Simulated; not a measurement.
**Molecular dynamics of GaH₃BrCl (part 1 of 5)**

System: GaH₃BrCl.
Method: RKS revPBE-D4/def2-SVP.

It belongs to a series of runs on one base structure; here: dynamics from the highest image of the converged band. Figures and captions count atoms from 1; the log counts them from 0 in places.

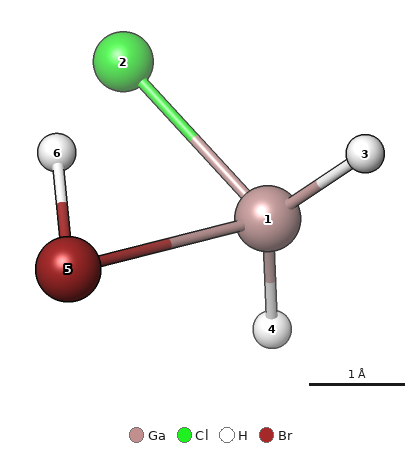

Figure 1. The input geometry (ball-and-stick view, seen at a tilt; atoms are numbered from 1 in the order of the input). Sticks mark near contacts. Bond lengths as drawn: Br–Ga 2.64 Å, Br–H 1.63 Å, Cl–Ga 2.38 Å and Ga–H 1.57 Å.

## Summary

| quantity | value |
| --- | --- |
| outcome | finished |
| mean temperature over the second half | 337 K |
| trajectory | 200 steps, 100 fs |
| ensemble | nve |
| temperature in the input | 300.0 K |
| time step | 0.5 fs |
| potential energy (last step) | −134966.1750 eV |
| mean-field energy (last step) | −134965.8181 eV |
| largest force (length of the vector) (last step) | 1.794 eV/Å |
| hardware | 2 threads of Arm Neoverse V2, 24 GiB of memory available, shared host |
| wall time | 3.7 min (CPU time 7.3 min) |
| peak memory | 0.15 GiB |

## Remarks

So short a trajectory is not equilibrated.

## Input file
```yaml
crystal:
  periodic: [false, false, false]
  atoms:
    - { symbol: Ga, position_ang: [0.011693, -0.181078, -0.0154] }
    - { symbol: Cl, position_ang: [0.009022, 0.183639, 2.333097] }
    - { symbol: H, position_ang: [1.452318, 0.099211, -0.560699] }
    - { symbol: H, position_ang: [-1.44718, 0.011687, -0.550151] }
    - { symbol: Br, position_ang: [0.091947, -2.675692, 0.854261] }
    - { symbol: H, position_ang: [0.060399, -1.479467, 1.965691] }
basis:
  gaussian: { orbitals: def2-SVP }
hamiltonian:
  xc: revpbe
  dispersion: d4
md:
  timestep: 0.5
  n_steps: 200
  ensemble: nve
  temperature: 300.0
  initial_velocities: maxwell_boltzmann
  seed: 6621
```

Launched with:
```bash
dft run input.yaml --threads 2 --pin off --max-ram 3072MiB --backend cpu --events-out ev --progress --plain --runs-dir out
```

## What the program printed
```
Engine: dft, aarch64-unknown-linux-gnu
Functional definition: revPBE
  parameter kappa = 1.245
  parameter beta = 0.06672455060314922
  exchange = pbe_x(kappa = kappa, mu = beta*pi^2/3)
  correlation = pbe_c(beta = beta)
1069 factors; their error is unknown
mean field evaluation 1: about -134964.5352 eV, gradient 3.1e1 eV
mean field evaluation 2: about -134963.7466 eV, gradient 4.2e1 eV
mean field evaluation 4: about -134965.9005 eV, gradient 1.5e0 eV
mean field evaluation 8: about -134965.9070 eV, gradient 3.2e-2 eV
mean field evaluation 16: about -134965.8219 eV, gradient 5.4e-5 eV
mean field -134965.82191839 eV, -4959.9024723810 hartree, gradient 5.4e-5 eV, S^2 0.000000; 0 other end points of the search recorded, 0 dependent functions left out
the calculation of the forces begins
reference -134965.82196281 eV, -4959.9024740135 hartree; 43, 43 occupied and 54, 54 virtual orbitals, 1069 factors
md step     0: t =     0.00 fs  T =   300.0 K  F+E_penalty+E_count = -134966.20906372 eV  E_kin = 0.155112 eV  conserved = -134966.05395172 eV  (24 SCF iters)
these checks for a lower state are left out or cut short: starts, cluster_reference, orbital_swaps, neighbouring_geometries, increment
1069 factors; their error is unknown
mean field -134965.81778328 eV, -4959.9023204185 hartree, gradient 6.3e-5 eV, S^2 0.000000; 0 other end points of the search recorded, 0 dependent functions left out
the calculation of the forces begins
reference -134965.81782769 eV, -4959.9023220507 hartree; 43, 43 occupied and 54, 54 virtual orbitals, 1069 factors
md step     1: t =     0.50 fs  T =   293.4 K  F+E_penalty+E_count = -134966.20568592 eV  E_kin = 0.151717 eV  conserved = -134966.05396860 eV  (25 SCF iters, 3 dispersion substeps)
[... from here on the SCF iterations and repeated set-up lines of each step are left out, up to the last step ...]
md step     2: t =     1.00 fs  T =   273.4 K  F+E_penalty+E_count = -134966.19529949 eV  E_kin = 0.141384 eV  conserved = -134966.05391562 eV  (26 SCF iters, 3 dispersion substeps)
md step     3: t =     1.50 fs  T =   242.1 K  F+E_penalty+E_count = -134966.17894062 eV  E_kin = 0.125153 eV  conserved = -134966.05378753 eV  (26 SCF iters, 3 dispersion substeps)
md step     4: t =     2.00 fs  T =   203.5 K  F+E_penalty+E_count = -134966.15880202 eV  E_kin = 0.105206 eV  conserved = -134966.05359613 eV  (25 SCF iters, 3 dispersion substeps)
md step     5: t =     2.50 fs  T =   163.7 K  F+E_penalty+E_count = -134966.13801884 eV  E_kin = 0.084645 eV  conserved = -134966.05337390 eV  (25 SCF iters, 3 dispersion substeps)
md step     6: t =     3.00 fs  T =   129.6 K  F+E_penalty+E_count = -134966.12015457 eV  E_kin = 0.066986 eV  conserved = -134966.05316855 eV  (26 SCF iters, 3 dispersion substeps)
md step     7: t =     3.50 fs  T =   107.2 K  F+E_penalty+E_count = -134966.10846232 eV  E_kin = 0.055431 eV  conserved = -134966.05303111 eV  (25 SCF iters, 3 dispersion substeps)
md step     8: t =     4.00 fs  T =   100.8 K  F+E_penalty+E_count = -134966.10510893 eV  E_kin = 0.052111 eV  conserved = -134966.05299749 eV  (26 SCF iters, 3 dispersion substeps)
md step     9: t =     4.50 fs  T =   111.3 K  F+E_penalty+E_count = -134966.11062182 eV  E_kin = 0.057545 eV  conserved = -134966.05307687 eV  (26 SCF iters, 3 dispersion substeps)
md step    10: t =     5.00 fs  T =   136.4 K  F+E_penalty+E_count = -134966.12375470 eV  E_kin = 0.070508 eV  conserved = -134966.05324675 eV  (25 SCF iters, 3 dispersion substeps)
md step    11: t =     5.50 fs  T =   170.9 K  F+E_penalty+E_count = -134966.14182685 eV  E_kin = 0.088365 eV  conserved = -134966.05346211 eV  (25 SCF iters, 3 dispersion substeps)
md step    12: t =     6.00 fs  T =   208.4 K  F+E_penalty+E_count = -134966.16140348 eV  E_kin = 0.107730 eV  conserved = -134966.05367300 eV  (25 SCF iters, 3 dispersion substeps)
md step    13: t =     6.50 fs  T =   242.2 K  F+E_penalty+E_count = -134966.17907170 eV  E_kin = 0.125234 eV  conserved = -134966.05383811 eV  (26 SCF iters, 3 dispersion substeps)
md step    14: t =     7.00 fs  T =   267.2 K  F+E_penalty+E_count = -134966.19208577 eV  E_kin = 0.138152 eV  conserved = -134966.05393401 eV  (25 SCF iters, 3 dispersion substeps)
md step    15: t =     7.50 fs  T =   280.0 K  F+E_penalty+E_count = -134966.19874476 eV  E_kin = 0.144788 eV  conserved = -134966.05395720 eV  (25 SCF iters, 3 dispersion substeps)
md step    16: t =     8.00 fs  T =   279.6 K  F+E_penalty+E_count = -134966.19848214 eV  E_kin = 0.144565 eV  conserved = -134966.05391716 eV  (25 SCF iters, 3 dispersion substeps)
md step    17: t =     8.50 fs  T =   266.7 K  F+E_penalty+E_count = -134966.19173973 eV  E_kin = 0.137909 eV  conserved = -134966.05383100 eV  (25 SCF iters, 3 dispersion substeps)
md step    18: t =     9.00 fs  T =   243.7 K  F+E_penalty+E_count = -134966.17971771 eV  E_kin = 0.125998 eV  conserved = -134966.05371940 eV  (26 SCF iters, 3 dispersion substeps)
md step    19: t =     9.50 fs  T =   213.7 K  F+E_penalty+E_count = -134966.16407941 eV  E_kin = 0.110484 eV  conserved = -134966.05359575 eV  (26 SCF iters, 3 dispersion substeps)
md step    20: t =    10.00 fs  T =   180.3 K  F+E_penalty+E_count = -134966.14669520 eV  E_kin = 0.093220 eV  conserved = -134966.05347554 eV  (26 SCF iters, 3 dispersion substeps)
md step    21: t =    10.50 fs  T =   147.1 K  F+E_penalty+E_count = -134966.12941709 eV  E_kin = 0.076049 eV  conserved = -134966.05336799 eV  (25 SCF iters, 3 dispersion substeps)
md step    22: t =    11.00 fs  T =   117.3 K  F+E_penalty+E_count = -134966.11392188 eV  E_kin = 0.060642 eV  conserved = -134966.05327946 eV  (26 SCF iters, 3 dispersion substeps)
md step    23: t =    11.50 fs  T =    93.6 K  F+E_penalty+E_count = -134966.10160155 eV  E_kin = 0.048388 eV  conserved = -134966.05321399 eV  (26 SCF iters, 3 dispersion substeps)
md step    24: t =    12.00 fs  T =    78.0 K  F+E_penalty+E_count = -134966.09349338 eV  E_kin = 0.040320 eV  conserved = -134966.05317349 eV  (26 SCF iters, 3 dispersion substeps)
md step    25: t =    12.50 fs  T =    71.7 K  F+E_penalty+E_count = -134966.09024007 eV  E_kin = 0.037081 eV  conserved = -134966.05315928 eV  (21 SCF iters, 3 dispersion substeps)
md step    26: t =    13.00 fs  T =    75.2 K  F+E_penalty+E_count = -134966.09206733 eV  E_kin = 0.038895 eV  conserved = -134966.05317183 eV  (21 SCF iters, 3 dispersion substeps)
md step    27: t =    13.50 fs  T =    88.1 K  F+E_penalty+E_count = -134966.09877495 eV  E_kin = 0.045564 eV  conserved = -134966.05321112 eV  (25 SCF iters, 3 dispersion substeps)
md step    28: t =    14.00 fs  T =   109.2 K  F+E_penalty+E_count = -134966.10973887 eV  E_kin = 0.056462 eV  conserved = -134966.05327638 eV  (26 SCF iters, 3 dispersion substeps)
md step    29: t =    14.50 fs  T =   136.5 K  F+E_penalty+E_count = -134966.12392697 eV  E_kin = 0.070561 eV  conserved = -134966.05336556 eV  (26 SCF iters, 3 dispersion substeps)
md step    30: t =    15.00 fs  T =   167.2 K  F+E_penalty+E_count = -134966.13993651 eV  E_kin = 0.086461 eV  conserved = -134966.05347505 eV  (26 SCF iters, 3 dispersion substeps)
md step    31: t =    15.50 fs  T =   198.2 K  F+E_penalty+E_count = -134966.15606228 eV  E_kin = 0.102464 eV  conserved = -134966.05359802 eV  (26 SCF iters, 3 dispersion substeps)
md step    32: t =    16.00 fs  T =   225.7 K  F+E_penalty+E_count = -134966.17041001 eV  E_kin = 0.116686 eV  conserved = -134966.05372366 eV  (25 SCF iters, 3 dispersion substeps)
md step    33: t =    16.50 fs  T =   246.1 K  F+E_penalty+E_count = -134966.18106987 eV  E_kin = 0.127230 eV  conserved = -134966.05383945 eV  (25 SCF iters, 3 dispersion substeps)
md step    34: t =    17.00 fs  T =   256.1 K  F+E_penalty+E_count = -134966.18634331 eV  E_kin = 0.132417 eV  conserved = -134966.05392601 eV  (25 SCF iters, 3 dispersion substeps)
md step    35: t =    17.50 fs  T =   253.5 K  F+E_penalty+E_count = -134966.18503223 eV  E_kin = 0.131069 eV  conserved = -134966.05396302 eV  (25 SCF iters, 3 dispersion substeps)
md step    36: t =    18.00 fs  T =   237.5 K  F+E_penalty+E_count = -134966.17674389 eV  E_kin = 0.122810 eV  conserved = -134966.05393343 eV  (26 SCF iters, 3 dispersion substeps)
md step    37: t =    18.50 fs  T =   209.5 K  F+E_penalty+E_count = -134966.16214628 eV  E_kin = 0.108318 eV  conserved = -134966.05382834 eV  (25 SCF iters, 3 dispersion substeps)
md step    38: t =    19.00 fs  T =   173.0 K  F+E_penalty+E_count = -134966.14308162 eV  E_kin = 0.089428 eV  conserved = -134966.05365348 eV  (26 SCF iters, 3 dispersion substeps)
md step    39: t =    19.50 fs  T =   133.5 K  F+E_penalty+E_count = -134966.12244159 eV  E_kin = 0.069006 eV  conserved = -134966.05343548 eV  (25 SCF iters, 3 dispersion substeps)
md step    40: t =    20.00 fs  T =    97.7 K  F+E_penalty+E_count = -134966.10374067 eV  E_kin = 0.050522 eV  conserved = -134966.05321839 eV  (25 SCF iters, 3 dispersion substeps)
md step    41: t =    20.50 fs  T =    72.3 K  F+E_penalty+E_count = -134966.09042909 eV  E_kin = 0.037375 eV  conserved = -134966.05305415 eV  (25 SCF iters, 3 dispersion substeps)
md step    42: t =    21.00 fs  T =    62.1 K  F+E_penalty+E_count = -134966.08509938 eV  E_kin = 0.032115 eV  conserved = -134966.05298415 eV  (25 SCF iters, 3 dispersion substeps)
md step    43: t =    21.50 fs  T =    69.3 K  F+E_penalty+E_count = -134966.08884194 eV  E_kin = 0.035813 eV  conserved = -134966.05302857 eV  (26 SCF iters, 3 dispersion substeps)
md step    44: t =    22.00 fs  T =    92.4 K  F+E_penalty+E_count = -134966.10096289 eV  E_kin = 0.047790 eV  conserved = -134966.05317296 eV  (25 SCF iters, 3 dispersion substeps)
md step    45: t =    22.50 fs  T =   127.3 K  F+E_penalty+E_count = -134966.11918874 eV  E_kin = 0.065810 eV  conserved = -134966.05337834 eV  (26 SCF iters, 3 dispersion substeps)
md step    46: t =    23.00 fs  T =   167.6 K  F+E_penalty+E_count = -134966.14025885 eV  E_kin = 0.086665 eV  conserved = -134966.05359407 eV  (26 SCF iters, 3 dispersion substeps)
md step    47: t =    23.50 fs  T =   206.8 K  F+E_penalty+E_count = -134966.16069681 eV  E_kin = 0.106921 eV  conserved = -134966.05377597 eV  (25 SCF iters, 3 dispersion substeps)
md step    48: t =    24.00 fs  T =   239.1 K  F+E_penalty+E_count = -134966.17750753 eV  E_kin = 0.123613 eV  conserved = -134966.05389466 eV  (26 SCF iters, 3 dispersion substeps)
md step    49: t =    24.50 fs  T =   260.5 K  F+E_penalty+E_count = -134966.18864172 eV  E_kin = 0.134700 eV  conserved = -134966.05394137 eV  (25 SCF iters, 3 dispersion substeps)
md step    50: t =    25.00 fs  T =   269.3 K  F+E_penalty+E_count = -134966.19316694 eV  E_kin = 0.139246 eV  conserved = -134966.05392144 eV  (26 SCF iters, 3 dispersion substeps)
md step    51: t =    25.50 fs  T =   265.7 K  F+E_penalty+E_count = -134966.19120287 eV  E_kin = 0.137352 eV  conserved = -134966.05385068 eV  (25 SCF iters, 3 dispersion substeps)
md step    52: t =    26.00 fs  T =   251.3 K  F+E_penalty+E_count = -134966.18369962 eV  E_kin = 0.129952 eV  conserved = -134966.05374720 eV  (26 SCF iters, 3 dispersion substeps)
md step    53: t =    26.50 fs  T =   229.2 K  F+E_penalty+E_count = -134966.17215950 eV  E_kin = 0.118529 eV  conserved = -134966.05363014 eV  (26 SCF iters, 3 dispersion substeps)
md step    54: t =    27.00 fs  T =   202.8 K  F+E_penalty+E_count = -134966.15835666 eV  E_kin = 0.104845 eV  conserved = -134966.05351196 eV  (25 SCF iters, 3 dispersion substeps)
md step    55: t =    27.50 fs  T =   175.4 K  F+E_penalty+E_count = -134966.14411077 eV  E_kin = 0.090707 eV  conserved = -134966.05340406 eV  (24 SCF iters, 3 dispersion substeps)
md step    56: t =    28.00 fs  T =   150.5 K  F+E_penalty+E_count = -134966.13110653 eV  E_kin = 0.077792 eV  conserved = -134966.05331412 eV  (25 SCF iters, 3 dispersion substeps)
md step    57: t =    28.50 fs  T =   130.6 K  F+E_penalty+E_count = -134966.12076933 eV  E_kin = 0.067523 eV  conserved = -134966.05324622 eV  (25 SCF iters, 3 dispersion substeps)
md step    58: t =    29.00 fs  T =   117.9 K  F+E_penalty+E_count = -134966.11418670 eV  E_kin = 0.060984 eV  conserved = -134966.05320310 eV  (24 SCF iters, 3 dispersion substeps)
md step    59: t =    29.50 fs  T =   113.9 K  F+E_penalty+E_count = -134966.11206081 eV  E_kin = 0.058875 eV  conserved = -134966.05318607 eV  (25 SCF iters, 3 dispersion substeps)
md step    60: t =    30.00 fs  T =   118.9 K  F+E_penalty+E_count = -134966.11468514 eV  E_kin = 0.061490 eV  conserved = -134966.05319516 eV  (25 SCF iters, 3 dispersion substeps)
md step    61: t =    30.50 fs  T =   132.9 K  F+E_penalty+E_count = -134966.12193910 eV  E_kin = 0.068709 eV  conserved = -134966.05322993 eV  (24 SCF iters, 3 dispersion substeps)
md step    62: t =    31.00 fs  T =   154.7 K  F+E_penalty+E_count = -134966.13329613 eV  E_kin = 0.080007 eV  conserved = -134966.05328950 eV  (25 SCF iters, 3 dispersion substeps)
md step    63: t =    31.50 fs  T =   182.7 K  F+E_penalty+E_count = -134966.14784458 eV  E_kin = 0.094474 eV  conserved = -134966.05337083 eV  (24 SCF iters, 3 dispersion substeps)
md step    64: t =    32.00 fs  T =   214.4 K  F+E_penalty+E_count = -134966.16433095 eV  E_kin = 0.110861 eV  conserved = -134966.05347020 eV  (24 SCF iters, 3 dispersion substeps)
md step    65: t =    32.50 fs  T =   246.9 K  F+E_penalty+E_count = -134966.18122599 eV  E_kin = 0.127644 eV  conserved = -134966.05358177 eV  (24 SCF iters, 3 dispersion substeps)
md step    66: t =    33.00 fs  T =   276.8 K  F+E_penalty+E_count = -134966.19682660 eV  E_kin = 0.143129 eV  conserved = -134966.05369721 eV  (24 SCF iters, 3 dispersion substeps)
md step    67: t =    33.50 fs  T =   300.9 K  F+E_penalty+E_count = -134966.20939757 eV  E_kin = 0.155595 eV  conserved = -134966.05380285 eV  (24 SCF iters, 3 dispersion substeps)
md step    68: t =    34.00 fs  T =   316.2 K  F+E_penalty+E_count = -134966.21737207 eV  E_kin = 0.163486 eV  conserved = -134966.05388652 eV  (24 SCF iters, 3 dispersion substeps)
md step    69: t =    34.50 fs  T =   320.4 K  F+E_penalty+E_count = -134966.21958056 eV  E_kin = 0.165651 eV  conserved = -134966.05392958 eV  (24 SCF iters, 3 dispersion substeps)
md step    70: t =    35.00 fs  T =   312.6 K  F+E_penalty+E_count = -134966.21551742 eV  E_kin = 0.161601 eV  conserved = -134966.05391632 eV  (25 SCF iters, 3 dispersion substeps)
md step    71: t =    35.50 fs  T =   293.5 K  F+E_penalty+E_count = -134966.20557463 eV  E_kin = 0.151738 eV  conserved = -134966.05383710 eV  (26 SCF iters, 3 dispersion substeps)
md step    72: t =    36.00 fs  T =   265.9 K  F+E_penalty+E_count = -134966.19117479 eV  E_kin = 0.137482 eV  conserved = -134966.05369326 eV  (26 SCF iters, 3 dispersion substeps)
md step    73: t =    36.50 fs  T =   234.4 K  F+E_penalty+E_count = -134966.17471839 eV  E_kin = 0.121215 eV  conserved = -134966.05350381 eV  (26 SCF iters, 3 dispersion substeps)
md step    74: t =    37.00 fs  T =   205.0 K  F+E_penalty+E_count = -134966.15927213 eV  E_kin = 0.105967 eV  conserved = -134966.05330473 eV  (25 SCF iters, 3 dispersion substeps)
md step    75: t =    37.50 fs  T =   183.5 K  F+E_penalty+E_count = -134966.14800402 eV  E_kin = 0.094862 eV  conserved = -134966.05314181 eV  (25 SCF iters, 3 dispersion substeps)
md step    76: t =    38.00 fs  T =   174.9 K  F+E_penalty+E_count = -134966.14347630 eV  E_kin = 0.090417 eV  conserved = -134966.05305900 eV  (25 SCF iters, 3 dispersion substeps)
md step    77: t =    38.50 fs  T =   181.6 K  F+E_penalty+E_count = -134966.14699301 eV  E_kin = 0.093914 eV  conserved = -134966.05307866 eV  (25 SCF iters, 3 dispersion substeps)
md step    78: t =    39.00 fs  T =   203.2 K  F+E_penalty+E_count = -134966.15824473 eV  E_kin = 0.105048 eV  conserved = -134966.05319702 eV  (25 SCF iters, 3 dispersion substeps)
md step    79: t =    39.50 fs  T =   235.9 K  F+E_penalty+E_count = -134966.17537207 eV  E_kin = 0.121989 eV  conserved = -134966.05338303 eV  (25 SCF iters, 3 dispersion substeps)
md step    80: t =    40.00 fs  T =   274.3 K  F+E_penalty+E_count = -134966.19543548 eV  E_kin = 0.141845 eV  conserved = -134966.05359013 eV  (27 SCF iters, 3 dispersion substeps)
md step    81: t =    40.50 fs  T =   312.1 K  F+E_penalty+E_count = -134966.21511847 eV  E_kin = 0.161345 eV  conserved = -134966.05377391 eV  (25 SCF iters, 3 dispersion substeps)
md step    82: t =    41.00 fs  T =   343.3 K  F+E_penalty+E_count = -134966.23142543 eV  E_kin = 0.177524 eV  conserved = -134966.05390131 eV  (26 SCF iters, 3 dispersion substeps)
md step    83: t =    41.50 fs  T =   364.1 K  F+E_penalty+E_count = -134966.24219821 eV  E_kin = 0.188239 eV  conserved = -134966.05395872 eV  (26 SCF iters, 3 dispersion substeps)
md step    84: t =    42.00 fs  T =   372.1 K  F+E_penalty+E_count = -134966.24635767 eV  E_kin = 0.192410 eV  conserved = -134966.05394773 eV  (25 SCF iters, 3 dispersion substeps)
md step    85: t =    42.50 fs  T =   367.5 K  F+E_penalty+E_count = -134966.24389813 eV  E_kin = 0.190017 eV  conserved = -134966.05388104 eV  (25 SCF iters, 3 dispersion substeps)
md step    86: t =    43.00 fs  T =   351.9 K  F+E_penalty+E_count = -134966.23570469 eV  E_kin = 0.181928 eV  conserved = -134966.05377681 eV  (25 SCF iters, 3 dispersion substeps)
md step    87: t =    43.50 fs  T =   328.1 K  F+E_penalty+E_count = -134966.22328374 eV  E_kin = 0.169629 eV  conserved = -134966.05365506 eV  (25 SCF iters, 3 dispersion substeps)
md step    88: t =    44.00 fs  T =   299.7 K  F+E_penalty+E_count = -134966.20847316 eV  E_kin = 0.154944 eV  conserved = -134966.05352953 eV  (25 SCF iters, 3 dispersion substeps)
md step    89: t =    44.50 fs  T =   270.3 K  F+E_penalty+E_count = -134966.19319488 eV  E_kin = 0.139782 eV  conserved = -134966.05341315 eV  (25 SCF iters, 3 dispersion substeps)
md step    90: t =    45.00 fs  T =   243.6 K  F+E_penalty+E_count = -134966.17924889 eV  E_kin = 0.125933 eV  conserved = -134966.05331545 eV  (25 SCF iters, 3 dispersion substeps)
md step    91: t =    45.50 fs  T =   222.3 K  F+E_penalty+E_count = -134966.16816334 eV  E_kin = 0.114921 eV  conserved = -134966.05324205 eV  (25 SCF iters, 3 dispersion substeps)
md step    92: t =    46.00 fs  T =   208.7 K  F+E_penalty+E_count = -134966.16109485 eV  E_kin = 0.107898 eV  conserved = -134966.05319655 eV  (25 SCF iters, 3 dispersion substeps)
md step    93: t =    46.50 fs  T =   204.2 K  F+E_penalty+E_count = -134966.15876815 eV  E_kin = 0.105586 eV  conserved = -134966.05318192 eV  (26 SCF iters, 3 dispersion substeps)
md step    94: t =    47.00 fs  T =   209.4 K  F+E_penalty+E_count = -134966.16144232 eV  E_kin = 0.108247 eV  conserved = -134966.05319548 eV  (26 SCF iters, 3 dispersion substeps)
md step    95: t =    47.50 fs  T =   223.7 K  F+E_penalty+E_count = -134966.16891750 eV  E_kin = 0.115680 eV  conserved = -134966.05323707 eV  (25 SCF iters, 3 dispersion substeps)
md step    96: t =    48.00 fs  T =   246.1 K  F+E_penalty+E_count = -134966.18055386 eV  E_kin = 0.127250 eV  conserved = -134966.05330371 eV  (25 SCF iters, 3 dispersion substeps)
md step    97: t =    48.50 fs  T =   274.5 K  F+E_penalty+E_count = -134966.19532307 eV  E_kin = 0.141932 eV  conserved = -134966.05339070 eV  (24 SCF iters, 3 dispersion substeps)
md step    98: t =    49.00 fs  T =   306.3 K  F+E_penalty+E_count = -134966.21188464 eV  E_kin = 0.158395 eV  conserved = -134966.05349011 eV  (24 SCF iters, 3 dispersion substeps)
md step    99: t =    49.50 fs  T =   338.7 K  F+E_penalty+E_count = -134966.22869726 eV  E_kin = 0.175100 eV  conserved = -134966.05359712 eV  (24 SCF iters, 3 dispersion substeps)
md step   100: t =    50.00 fs  T =   368.3 K  F+E_penalty+E_count = -134966.24413809 eV  E_kin = 0.190437 eV  conserved = -134966.05370071 eV  (24 SCF iters, 3 dispersion substeps)
md step   101: t =    50.50 fs  T =   392.4 K  F+E_penalty+E_count = -134966.25665477 eV  E_kin = 0.202864 eV  conserved = -134966.05379113 eV  (24 SCF iters, 3 dispersion substeps)
```
